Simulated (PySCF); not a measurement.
# C4H8BN: core binding energies at several levels of theory, part 2 of 4

PySCF 2.14.0. Atoms count from 0.

## 5. Core-electron binding energies: PBE0, X2C

The job: settings as JSON, then the geometry in Å.

```
{"job": {"kind": "xps", "xc": "PBE0"}, "charge": 0, "multiplicity": 1}
C      3.038749    -0.350350     0.155309
C      1.608529    -0.106463     0.221092
C      0.407953     0.100907     0.275622
B     -1.115382     0.322294     0.346969
C     -2.095534    -0.911065     0.463539
N     -1.602331     1.633668     0.309847
H      3.286814    -1.022904    -0.681417
H      3.603995     0.584518     0.015905
H      3.399871    -0.827181     1.080635
H     -3.160780    -0.632772     0.482173
H     -1.873034    -1.483394     1.379573
H     -1.933940    -1.608940    -0.374585
H     -0.998162     2.441374     0.238892
H     -2.588475     1.853133     0.350923
```

Method: delta-SCF UKS PBE0, pcX-2 on the ionised atom, pcseg-1 elsewhere, spin-free X2C.

The program printed:

```text
ground state, core basis on atom 0 (C), 155 functions
  cycle   1  E = -236.56538638  |g| = 4.83e-01
  cycle   2  E = -236.53655726  |g| = 5.89e-01
  cycle   3  E = -236.61855972  |g| = 1.97e-01
  cycle   4  E = -236.62862965  |g| = 3.01e-02
  cycle   5  E = -236.62880159  |g| = 1.38e-02
  cycle   6  E = -236.62884647  |g| = 2.66e-03
  cycle   7  E = -236.62884828  |g| = 7.34e-04
  cycle   8  E = -236.62884826  |g| = 1.23e-04
  E(ground) = -236.62876573 Eh
hole in C 1s of atom 0
  cycle   1  E = -225.38996262  |g| = 1.51e+00
  cycle   2  E = -225.01446100  |g| = 1.57e+00
  cycle   3  E = -225.81528540  |g| = 4.96e-01
  cycle   4  E = -225.86587829  |g| = 3.72e-01
  cycle   5  E = -225.93555104  |g| = 3.36e-02
  cycle   6  E = -225.93605197  |g| = 1.18e-02
  cycle   7  E = -225.93612733  |g| = 3.16e-03
  cycle   8  E = -225.93613288  |g| = 2.04e-03
  cycle   9  E = -225.93613633  |g| = 5.99e-04
  cycle  10  E = -225.93613725  |g| = 3.46e-04
  E(ion) = -225.93609425 Eh   <S^2> = 0.7624   hole on atom = 1.000   binding energy = 290.962 eV
ground state, core basis on atom 1 (C), 155 functions
  cycle   1  E = -236.63378194  |g| = 5.99e-02
  cycle   2  E = -236.63369565  |g| = 2.53e-02
  cycle   3  E = -236.63352668  |g| = 3.62e-02
  cycle   4  E = -236.63384435  |g| = 5.96e-03
  cycle   5  E = -236.63385295  |g| = 3.72e-04
  E(ground) = -236.63367594 Eh
hole in C 1s of atom 1
  cycle   1  E = -225.41980936  |g| = 1.52e+00
  cycle   2  E = -224.34870879  |g| = 1.99e+00
  cycle   3  E = -225.82579797  |g| = 5.88e-01
  cycle   4  E = -225.95045536  |g| = 2.90e-01
  cycle   5  E = -225.98898931  |g| = 5.91e-02
  cycle   6  E = -225.99087485  |g| = 1.78e-02
  cycle   7  E = -225.99111774  |g| = 6.92e-03
  cycle   8  E = -225.99123196  |g| = 5.09e-03
  cycle   9  E = -225.99129638  |g| = 4.50e-03
  cycle  10  E = -225.99133213  |g| = 1.31e-03
  cycle  11  E = -225.99133462  |g| = 4.25e-04
  E(ion) = -225.99121846 Eh   <S^2> = 0.8048   hole on atom = 1.000   binding energy = 289.596 eV
ground state, core basis on atom 2 (C), 155 functions
  cycle   1  E = -236.63282573  |g| = 6.17e-02
  cycle   2  E = -236.63227197  |g| = 5.23e-02
  cycle   3  E = -236.63244448  |g| = 4.52e-02
  cycle   4  E = -236.63296031  |g| = 1.24e-03
  cycle   5  E = -236.63296055  |g| = 2.65e-04
  E(ground) = -236.63282467 Eh
hole in C 1s of atom 2
  cycle   1  E = -225.44854061  |g| = 1.52e+00
  cycle   2  E = -224.67592422  |g| = 1.84e+00
  cycle   3  E = -225.84422894  |g| = 6.15e-01
  cycle   4  E = -225.97801934  |g| = 2.74e-01
  cycle   5  E = -226.01461613  |g| = 5.42e-02
  cycle   6  E = -226.01619218  |g| = 2.04e-02
  cycle   7  E = -226.01643326  |g| = 7.43e-03
  cycle   8  E = -226.01652164  |g| = 4.85e-03
  cycle   9  E = -226.01658799  |g| = 2.39e-03
  cycle  10  E = -226.01661222  |g| = 6.36e-04
  cycle  11  E = -226.01661282  |g| = 2.60e-04
  E(ion) = -226.01652913 Eh   <S^2> = 0.7960   hole on atom = 1.000   binding energy = 288.884 eV
ground state, core basis on atom 3 (B), 155 functions
  cycle   1  E = -236.62532229  |g| = 4.63e-02
  cycle   2  E = -236.62531800  |g| = 1.61e-02
  cycle   3  E = -236.62528473  |g| = 1.97e-02
  cycle   4  E = -236.62537270  |g| = 6.05e-03
  cycle   5  E = -236.62538236  |g| = 4.14e-04
  E(ground) = -236.62517607 Eh
hole in B 1s of atom 3
  cycle   1  E = -229.04025349  |g| = 1.18e+00
  cycle   2  E = -228.20684382  |g| = 1.58e+00
  cycle   3  E = -229.30875829  |g| = 5.01e-01
  cycle   4  E = -229.39805600  |g| = 3.29e-01
  cycle   5  E = -229.45195088  |g| = 7.37e-02
  cycle   6  E = -229.45453504  |g| = 2.06e-02
  cycle   7  E = -229.45480406  |g| = 6.06e-03
  cycle   8  E = -229.45483422  |g| = 3.81e-03
  cycle   9  E = -229.45485295  |g| = 1.88e-03
  cycle  10  E = -229.45486392  |g| = 1.18e-03
  cycle  11  E = -229.45486793  |g| = 2.97e-04
  E(ion) = -229.45473627 Eh   <S^2> = 0.7747   hole on atom = 1.000   binding energy = 195.118 eV
ground state, core basis on atom 4 (C), 155 functions
  cycle   1  E = -236.62781385  |g| = 5.73e-02
  cycle   2  E = -236.62779964  |g| = 1.17e-02
  cycle   3  E = -236.62774350  |g| = 1.88e-02
  cycle   4  E = -236.62783178  |g| = 4.05e-03
  cycle   5  E = -236.62783485  |g| = 3.23e-04
  E(ground) = -236.62780612 Eh
hole in C 1s of atom 4
  cycle   1  E = -225.44544363  |g| = 1.51e+00
  cycle   2  E = -225.16860131  |g| = 1.52e+00
  cycle   3  E = -225.95756902  |g| = 2.97e-01
  cycle   4  E = -225.96081980  |g| = 2.66e-01
  cycle   5  E = -225.99702722  |g| = 3.71e-02
  cycle   6  E = -225.99760909  |g| = 1.60e-02
  cycle   7  E = -225.99772335  |g| = 3.43e-03
  cycle   8  E = -225.99773116  |g| = 1.66e-03
  cycle   9  E = -225.99773457  |g| = 4.88e-04
  E(ion) = -225.99768153 Eh   <S^2> = 0.7620   hole on atom = 1.000   binding energy = 289.260 eV
ground state, core basis on atom 5 (N), 155 functions
  cycle   1  E = -236.64055974  |g| = 7.22e-02
  cycle   2  E = -236.64052037  |g| = 1.99e-02
  cycle   3  E = -236.64046607  |g| = 2.56e-02
  cycle   4  E = -236.64060477  |g| = 2.41e-03
  cycle   5  E = -236.64060585  |g| = 4.93e-04
  E(ground) = -236.64053600 Eh
hole in N 1s of atom 5
  cycle   1  E = -221.08587081  |g| = 1.87e+00
  cycle   2  E = -220.73354790  |g| = 1.86e+00
  cycle   3  E = -221.71496051  |g| = 3.81e-01
  cycle   4  E = -221.70285484  |g| = 3.80e-01
  cycle   5  E = -221.78200126  |g| = 4.98e-02
  cycle   6  E = -221.78315444  |g| = 1.58e-02
  cycle   7  E = -221.78329519  |g| = 2.25e-03
  cycle   8  E = -221.78329866  |g| = 1.26e-03
  cycle   9  E = -221.78329993  |g| = 4.13e-04
  E(ion) = -221.78315444 Eh   <S^2> = 0.7600   hole on atom = 1.000   binding energy = 404.290 eV
```

Wall time 53 s (1 thread of Arm Neoverse V1, shared host); peak memory 0.59 GiB.

Binding energies by hole, beside the orbital energy of the ground state; the difference holds orbital relaxation and, for a density functional, its self-interaction error:

| hole | stands for | environment | ΔSCF (eV) | −ε (eV) | ⟨S²⟩ |
| --- | --- | --- | --- | --- | --- |
| C1s on C0 | C0 | propargylic methyl carbon | 290.96 | 278.9 | 0.762 |
| C1s on C1 | C1 | alkyne carbon | 289.60 | 278.2 | 0.805 |
| C1s on C2 | C2 | alkyne carbon | 288.88 | 277.4 | 0.796 |
| B1s on B3 | B3 | boron bonded to 2 C, N | 195.12 | 184.3 | 0.775 |
| C1s on C4 | C4 | methyl carbon bonded to B | 289.26 | 277.3 | 0.762 |
| N1s on N5 | N5 | nitrogen bonded to B, 2 H | 404.29 | 391.4 | 0.760 |

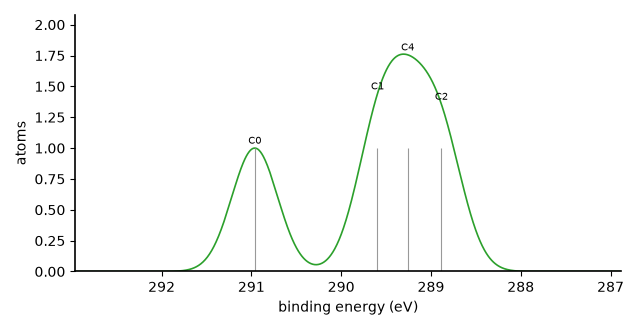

The C1s photoelectron lines, weighted by the number of atoms. Lines are broadened to a width of 0.60 eV (Gaussian).

## 6. Core-electron binding energies: PBE, X2C

Settings changed since step 5:

```diff
@@ -1,2 +1,2 @@
-{"job": {"kind": "xps", "xc": "PBE0"}, "charge": 0, "multiplicity": 1}
+{"job": {"kind": "xps", "xc": "PBE"}, "charge": 0, "multiplicity": 1}
 C      3.038749    -0.350350     0.155309
```

With the program's defaults for keys left out, this is: delta-SCF UKS PBE, pcX-2 on the ionised atom, pcseg-1 elsewhere, spin-free X2C.

The program printed:

```text
ground state, core basis on atom 0 (C), 155 functions
  cycle   1  E = -236.48095324  |g| = 6.60e-01
  cycle   2  E = -236.29097347  |g| = 1.05e+00
  cycle   3  E = -236.55346802  |g| = 4.13e-01
  cycle   4  E = -236.60097132  |g| = 4.30e-02
  cycle   5  E = -236.60116925  |g| = 3.15e-02
  cycle   6  E = -236.60141144  |g| = 7.88e-03
  cycle   7  E = -236.60142555  |g| = 2.25e-03
  cycle   8  E = -236.60142624  |g| = 3.53e-04
  E(ground) = -236.60128553 Eh
hole in C 1s of atom 0
  cycle   1  E = -225.37563520  |g| = 1.52e+00
  cycle   2  E = -221.47684122  |g| = 2.88e+00
  cycle   3  E = -225.14470417  |g| = 1.12e+00
  cycle   4  E = -225.64479138  |g| = 7.51e-01
  cycle   5  E = -225.87855364  |g| = 3.09e-01
  cycle   6  E = -225.90746457  |g| = 1.79e-01
  cycle   7  E = -225.92351327  |g| = 3.62e-02
  cycle   8  E = -225.92420164  |g| = 1.14e-02
  cycle   9  E = -225.92426442  |g| = 3.99e-03
  cycle  10  E = -225.92427284  |g| = 7.78e-04
  cycle  11  E = -225.92427449  |g| = 2.46e-04
  E(ion) = -225.92418514 Eh   <S^2> = 0.7600   hole on atom = 1.000   binding energy = 290.539 eV
ground state, core basis on atom 1 (C), 155 functions
  cycle   1  E = -236.60602981  |g| = 7.46e-02
  cycle   2  E = -236.60539387  |g| = 5.35e-02
  cycle   3  E = -236.60393957  |g| = 9.20e-02
  cycle   4  E = -236.60609434  |g| = 1.17e-02
  cycle   5  E = -236.60613138  |g| = 1.47e-03
  cycle   6  E = -236.60613105  |g| = 4.66e-04
  E(ground) = -236.60586616 Eh
hole in C 1s of atom 1
  cycle   1  E = -225.40832388  |g| = 1.53e+00
  cycle   2  E = -222.30709658  |g| = 2.72e+00
  cycle   3  E = -225.64885953  |g| = 7.95e-01
  cycle   4  E = -225.79575628  |g| = 6.21e-01
  cycle   5  E = -225.92759996  |g| = 3.25e-01
  cycle   6  E = -225.97787706  |g| = 8.10e-02
  cycle   7  E = -225.98055122  |g| = 4.23e-02
  cycle   8  E = -225.98138417  |g| = 1.33e-02
  cycle   9  E = -225.98146940  |g| = 3.14e-03
  cycle  10  E = -225.98147614  |g| = 1.10e-03
  cycle  11  E = -225.98147920  |g| = 4.81e-04
  E(ion) = -225.98128983 Eh   <S^2> = 0.7811   hole on atom = 1.000   binding energy = 289.109 eV
ground state, core basis on atom 2 (C), 155 functions
  cycle   1  E = -236.60517347  |g| = 7.66e-02
  cycle   2  E = -236.60313018  |g| = 9.32e-02
  cycle   3  E = -236.60349757  |g| = 8.47e-02
  cycle   4  E = -236.60536231  |g| = 6.57e-03
  cycle   5  E = -236.60537357  |g| = 9.61e-04
  cycle   6  E = -236.60537402  |g| = 5.40e-04
  cycle   7  E = -236.60537438  |g| = 8.94e-05
  E(ground) = -236.60515181 Eh
hole in C 1s of atom 2
  cycle   1  E = -225.43551696  |g| = 1.53e+00
  cycle   2  E = -223.85743473  |g| = 2.27e+00
  cycle   3  E = -225.71978999  |g| = 7.69e-01
  cycle   4  E = -225.88051006  |g| = 4.91e-01
  cycle   5  E = -225.98938720  |g| = 1.66e-01
  cycle   6  E = -226.00353803  |g| = 6.13e-02
  cycle   7  E = -226.00501923  |g| = 2.44e-02
  cycle   8  E = -226.00530655  |g| = 7.11e-03
  cycle   9  E = -226.00533870  |g| = 1.35e-03
  cycle  10  E = -226.00534170  |g| = 1.00e-03
  cycle  11  E = -226.00534261  |g| = 4.07e-04
  E(ion) = -226.00520051 Eh   <S^2> = 0.7777   hole on atom = 1.000   binding energy = 288.439 eV
ground state, core basis on atom 3 (B), 155 functions
  cycle   1  E = -236.59840460  |g| = 5.66e-02
  cycle   2  E = -236.59829702  |g| = 2.51e-02
  cycle   3  E = -236.59778245  |g| = 5.10e-02
  cycle   4  E = -236.59841698  |g| = 1.17e-02
  cycle   5  E = -236.59845656  |g| = 1.82e-03
  cycle   6  E = -236.59845550  |g| = 2.85e-04
  E(ground) = -236.59817891 Eh
hole in B 1s of atom 3
  cycle   1  E = -229.02745620  |g| = 1.19e+00
  cycle   2  E = -227.14423605  |g| = 2.07e+00
  cycle   3  E = -229.10017852  |g| = 7.50e-01
  cycle   4  E = -229.25887342  |g| = 5.98e-01
  cycle   5  E = -229.43869121  |g| = 1.35e-01
  cycle   6  E = -229.44302954  |g| = 9.76e-02
  cycle   7  E = -229.44764481  |g| = 3.73e-02
  cycle   8  E = -229.44829323  |g| = 5.75e-03
  cycle   9  E = -229.44830912  |g| = 2.67e-03
  cycle  10  E = -229.44831249  |g| = 7.05e-04
  cycle  11  E = -229.44831324  |g| = 2.81e-04
  E(ion) = -229.44813254 Eh   <S^2> = 0.7703   hole on atom = 1.000   binding energy = 194.563 eV
ground state, core basis on atom 4 (C), 155 functions
  cycle   1  E = -236.60075828  |g| = 7.20e-02
  cycle   2  E = -236.60063948  |g| = 2.46e-02
  cycle   3  E = -236.59997956  |g| = 5.52e-02
  cycle   4  E = -236.60075994  |g| = 1.31e-02
  cycle   5  E = -236.60080327  |g| = 1.36e-03
  cycle   6  E = -236.60080455  |g| = 3.56e-04
  E(ground) = -236.60072632 Eh
hole in C 1s of atom 4
  cycle   1  E = -225.43030974  |g| = 1.52e+00
  cycle   2  E = -224.55514319  |g| = 1.95e+00
  cycle   3  E = -225.84962021  |g| = 5.19e-01
  cycle   4  E = -225.77468021  |g| = 6.10e-01
  cycle   5  E = -225.97830658  |g| = 1.15e-01
  cycle   6  E = -225.98342867  |g| = 5.93e-02
  cycle   7  E = -225.98494204  |g| = 1.57e-02
  cycle   8  E = -225.98507973  |g| = 3.68e-03
  cycle   9  E = -225.98508761  |g| = 8.79e-04
  cycle  10  E = -225.98508712  |g| = 3.06e-04
  E(ion) = -225.98498248 Eh   <S^2> = 0.7600   hole on atom = 1.000   binding energy = 288.869 eV
ground state, core basis on atom 5 (N), 155 functions
  cycle   1  E = -236.61327267  |g| = 9.05e-02
  cycle   2  E = -236.61297284  |g| = 4.09e-02
  cycle   3  E = -236.61228222  |g| = 6.81e-02
  cycle   4  E = -236.61329211  |g| = 1.49e-02
  cycle   5  E = -236.61334798  |g| = 7.49e-04
  cycle   6  E = -236.61334903  |g| = 2.57e-04
  E(ground) = -236.61324617 Eh
hole in N 1s of atom 5
  cycle   1  E = -221.06938661  |g| = 1.88e+00
  cycle   2  E = -218.66943508  |g| = 2.68e+00
  cycle   3  E = -221.42185345  |g| = 7.46e-01
  cycle   4  E = -221.44892338  |g| = 7.13e-01
  cycle   5  E = -221.68427652  |g| = 3.90e-01
  cycle   6  E = -221.76403746  |g| = 9.30e-02
  cycle   7  E = -221.76848580  |g| = 2.76e-02
  cycle   8  E = -221.76881850  |g| = 9.39e-03
  cycle   9  E = -221.76886245  |g| = 2.20e-03
  cycle  10  E = -221.76886422  |g| = 7.09e-04
  cycle  11  E = -221.76886561  |g| = 1.25e-04
  E(ion) = -221.76866625 Eh   <S^2> = 0.7581   hole on atom = 1.000   binding energy = 403.942 eV
```

It took 31 s on 1 thread of Arm Neoverse V1, shared host; peak memory 0.55 GiB.

Binding energies by hole, beside the orbital energy of the ground state; the difference holds orbital relaxation and, for a density functional, its self-interaction error:

| hole | stands for | environment | ΔSCF (eV) | −ε (eV) | ⟨S²⟩ |
| --- | --- | --- | --- | --- | --- |
| C1s on C0 | C0 | propargylic methyl carbon | 290.54 | 269.6 | 0.760 |
| C1s on C1 | C1 | alkyne carbon | 289.11 | 268.8 | 0.781 |
| C1s on C2 | C2 | alkyne carbon | 288.44 | 268.1 | 0.778 |
| B1s on B3 | B3 | boron bonded to 2 C, N | 194.56 | 176.6 | 0.770 |
| C1s on C4 | C4 | methyl carbon bonded to B | 288.87 | 268.1 | 0.760 |
| N1s on N5 | N5 | nitrogen bonded to B, 2 H | 403.94 | 380.5 | 0.758 |

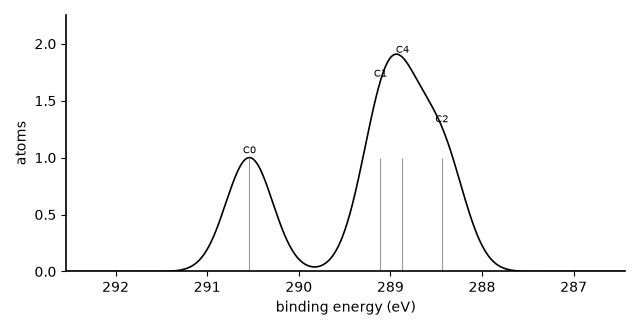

The C1s photoelectron lines, weighted by the number of atoms. Lines are broadened to a width of 0.60 eV (Gaussian).

## 7. X-ray photoelectron lines: HF, X2C

Settings changed since step 6:

```diff
@@ -1,2 +1,2 @@
-{"job": {"kind": "xps", "xc": "PBE"}, "charge": 0, "multiplicity": 1}
+{"job": {"kind": "xps", "xc": "HF"}, "charge": 0, "multiplicity": 1}
 C      3.038749    -0.350350     0.155309
```

Method: delta-SCF UKS HF, pcX-2 on the ionised atom, pcseg-1 elsewhere, spin-free X2C.

The program printed:

```text
ground state, core basis on atom 0 (C), 155 functions
  cycle   1  E = -235.26512302  |g| = 4.33e-01
  cycle   2  E = -235.32812253  |g| = 1.85e-01
  cycle   3  E = -235.33567070  |g| = 1.01e-01
  cycle   4  E = -235.33857546  |g| = 1.61e-02
  cycle   5  E = -235.33864851  |g| = 3.64e-03
  cycle   6  E = -235.33865632  |g| = 1.29e-03
  cycle   7  E = -235.33865774  |g| = 6.69e-04
  cycle   8  E = -235.33865829  |g| = 3.44e-04
  E(ground) = -235.33865829 Eh
hole in C 1s of atom 0
  cycle   1  E = -224.08455337  |g| = 1.49e+00
  cycle   2  E = -224.43949303  |g| = 7.36e-01
  cycle   3  E = -224.61842608  |g| = 1.40e-01
  cycle   4  E = -224.62606069  |g| = 6.00e-02
  cycle   5  E = -224.62792055  |g| = 1.66e-02
  cycle   6  E = -224.62837603  |g| = 9.90e-03
  cycle   7  E = -224.62863092  |g| = 4.29e-03
  cycle   8  E = -224.62869043  |g| = 2.78e-03
  cycle   9  E = -224.62872025  |g| = 2.58e-03
  cycle  10  E = -224.62875881  |g| = 2.42e-03
  cycle  11  E = -224.62887525  |g| = 1.87e-03
  cycle  12  E = -224.62898773  |g| = 8.62e-04
  cycle  13  E = -224.62899845  |g| = 4.31e-04
  E(ion) = -224.62899845 Eh   <S^2> = 0.8227   hole on atom = 1.000   binding energy = 291.425 eV
ground state, core basis on atom 1 (C), 155 functions
  cycle   1  E = -235.34452449  |g| = 2.99e-02
  cycle   2  E = -235.34462334  |g| = 4.83e-03
  cycle   3  E = -235.34462820  |g| = 2.77e-03
  cycle   4  E = -235.34462993  |g| = 5.63e-04
  cycle   5  E = -235.34463003  |g| = 2.21e-04
  E(ground) = -235.34463003 Eh
hole in C 1s of atom 1
  cycle   1  E = -224.11426147  |g| = 1.50e+00
  cycle   2  E = -224.32468422  |g| = 1.01e+00
  cycle   3  E = -224.66194453  |g| = 2.22e-01
  cycle   4  E = -224.68347899  |g| = 5.86e-02
  cycle   5  E = -224.68608614  |g| = 2.84e-02
  cycle   6  E = -224.68816092  |g| = 2.60e-02
  cycle   7  E = -224.69096664  |g| = 2.41e-02
  cycle   8  E = -224.69707547  |g| = 1.78e-02
  cycle   9  E = -224.69892845  |g| = 1.01e-02
  cycle  10  E = -224.69886373  |g| = 7.99e-03
  cycle  11  E = -224.69915678  |g| = 9.82e-04
  cycle  12  E = -224.69915808  |g| = 7.83e-04
  cycle  13  E = -224.69916067  |g| = 4.26e-04
  E(ion) = -224.69916067 Eh   <S^2> = 1.2467   hole on atom = 1.000   binding energy = 289.678 eV
ground state, core basis on atom 2 (C), 155 functions
  cycle   1  E = -235.34336190  |g| = 2.66e-02
  cycle   2  E = -235.34341828  |g| = 1.01e-02
  cycle   3  E = -235.34343719  |g| = 5.65e-03
  cycle   4  E = -235.34344456  |g| = 3.48e-04
  E(ground) = -235.34344456 Eh
hole in C 1s of atom 2
  cycle   1  E = -224.14831527  |g| = 1.49e+00
  cycle   2  E = -224.38250208  |g| = 9.64e-01
  cycle   3  E = -224.69296020  |g| = 2.18e-01
  cycle   4  E = -224.71301220  |g| = 5.44e-02
  cycle   5  E = -224.71520749  |g| = 2.54e-02
  cycle   6  E = -224.71709566  |g| = 2.25e-02
  cycle   7  E = -224.72008553  |g| = 1.92e-02
  cycle   8  E = -224.72411561  |g| = 1.21e-02
  cycle   9  E = -224.72456372  |g| = 2.40e-03
  cycle  10  E = -224.72457045  |g| = 1.50e-03
  cycle  11  E = -224.72457585  |g| = 8.38e-04
  cycle  12  E = -224.72457697  |g| = 4.99e-04
  E(ion) = -224.72457697 Eh   <S^2> = 1.1286   hole on atom = 1.000   binding energy = 288.954 eV
ground state, core basis on atom 3 (B), 155 functions
  cycle   1  E = -235.33445948  |g| = 2.66e-02
  cycle   2  E = -235.33457653  |g| = 5.02e-03
  cycle   3  E = -235.33458372  |g| = 2.21e-03
  cycle   4  E = -235.33458497  |g| = 6.79e-04
  cycle   5  E = -235.33458512  |g| = 2.76e-04
  E(ground) = -235.33458512 Eh
hole in B 1s of atom 3
  cycle   1  E = -227.73758133  |g| = 1.16e+00
  cycle   2  E = -227.98154834  |g| = 5.81e-01
  cycle   3  E = -228.12117409  |g| = 1.82e-01
  cycle   4  E = -228.13649696  |g| = 4.97e-02
  cycle   5  E = -228.13792844  |g| = 1.58e-02
  cycle   6  E = -228.13835992  |g| = 1.07e-02
  cycle   7  E = -228.13867798  |g| = 8.33e-03
  cycle   8  E = -228.13899584  |g| = 6.85e-03
  cycle   9  E = -228.13933820  |g| = 6.02e-03
  cycle  10  E = -228.13970362  |g| = 4.96e-03
  cycle  11  E = -228.14005731  |g| = 4.14e-03
  cycle  12  E = -228.14022557  |g| = 3.67e-03
  cycle  13  E = -228.14039525  |g| = 3.25e-03
  cycle  14  E = -228.14062108  |g| = 2.45e-03
  cycle  15  E = -228.14074988  |g| = 1.62e-03
  cycle  16  E = -228.14076166  |g| = 1.34e-03
  cycle  17  E = -228.14078033  |g| = 1.00e-03
  cycle  18  E = -228.14078770  |g| = 6.84e-04
  cycle  19  E = -228.14079289  |g| = 2.98e-04
  E(ion) = -228.14079289 Eh   <S^2> = 1.0160   hole on atom = 1.000   binding energy = 195.753 eV
ground state, core basis on atom 4 (C), 155 functions
  cycle   1  E = -235.33750432  |g| = 2.25e-02
  cycle   2  E = -235.33754095  |g| = 2.88e-03
  cycle   3  E = -235.33754280  |g| = 1.46e-03
  cycle   4  E = -235.33754335  |g| = 4.14e-04
  E(ground) = -235.33754335 Eh
hole in C 1s of atom 4
  cycle   1  E = -224.14466920  |g| = 1.49e+00
  cycle   2  E = -224.51616176  |g| = 7.27e-01
  cycle   3  E = -224.68888554  |g| = 9.89e-02
  cycle   4  E = -224.69285353  |g| = 2.88e-02
  cycle   5  E = -224.69338640  |g| = 1.60e-02
  cycle   6  E = -224.69378785  |g| = 8.72e-03
  cycle   7  E = -224.69395675  |g| = 3.69e-03
  cycle   8  E = -224.69397961  |g| = 1.17e-03
  cycle   9  E = -224.69398218  |g| = 4.77e-04
  E(ion) = -224.69398218 Eh   <S^2> = 0.7825   hole on atom = 1.000   binding energy = 289.626 eV
ground state, core basis on atom 5 (N), 155 functions
  cycle   1  E = -235.35061066  |g| = 3.03e-02
  cycle   2  E = -235.35068478  |g| = 4.47e-03
  cycle   3  E = -235.35068897  |g| = 2.21e-03
  cycle   4  E = -235.35069009  |g| = 3.63e-04
  E(ground) = -235.35069009 Eh
hole in N 1s of atom 5
  cycle   1  E = -219.79381300  |g| = 1.84e+00
  cycle   2  E = -220.23185809  |g| = 9.80e-01
  cycle   3  E = -220.48215437  |g| = 1.03e-01
  cycle   4  E = -220.48605738  |g| = 3.02e-02
  cycle   5  E = -220.48660199  |g| = 1.69e-02
  cycle   6  E = -220.48692873  |g| = 7.11e-03
  cycle   7  E = -220.48700923  |g| = 2.63e-03
  cycle   8  E = -220.48702003  |g| = 1.02e-03
  cycle   9  E = -220.48702222  |g| = 5.23e-04
  cycle  10  E = -220.48702311  |g| = 4.61e-04
  E(ion) = -220.48702311 Eh   <S^2> = 0.7745   hole on atom = 1.000   binding energy = 404.461 eV
```

Run time: 34 s. Hardware: 1 thread of Arm Neoverse V1, shared host; peak memory 0.58 GiB.

Binding energies by hole, beside the orbital energy of the ground state; the difference holds orbital relaxation and, for a density functional, its self-interaction error:

| hole | stands for | environment | ΔSCF (eV) | −ε (eV) | ⟨S²⟩ |
| --- | --- | --- | --- | --- | --- |
| C1s on C0 | C0 | propargylic methyl carbon | 291.42 | 306.2 | 0.823 |
| C1s on C1 | C1 | alkyne carbon | 289.68 (doubtful) | 305.6 | 1.247 |
| C1s on C2 | C2 | alkyne carbon | 288.95 (doubtful) | 304.6 | 1.129 |
| B1s on B3 | B3 | boron bonded to 2 C, N | 195.75 (doubtful) | 206.7 | 1.016 |
| C1s on C4 | C4 | methyl carbon bonded to B | 289.63 | 304.6 | 0.782 |
| N1s on N5 | N5 | nitrogen bonded to B, 2 H | 404.46 | 423.3 | 0.775 |

Doubtful: the ion did not converge, its hole moved, or its ⟨S²⟩ is well above 0.75.

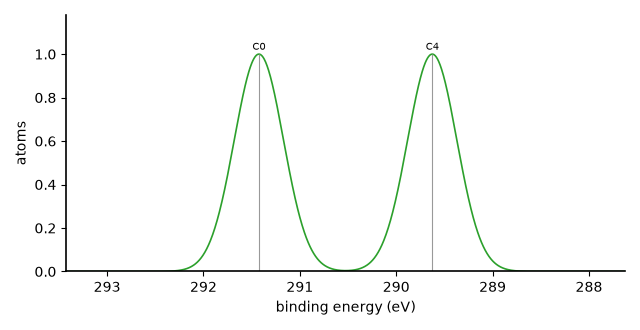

The C1s photoelectron lines, weighted by the number of atoms. Only 2 of the 4 C atoms are covered by sound results. Lines are broadened to a width of 0.60 eV (Gaussian).

(Continued in part 3 of 4.)
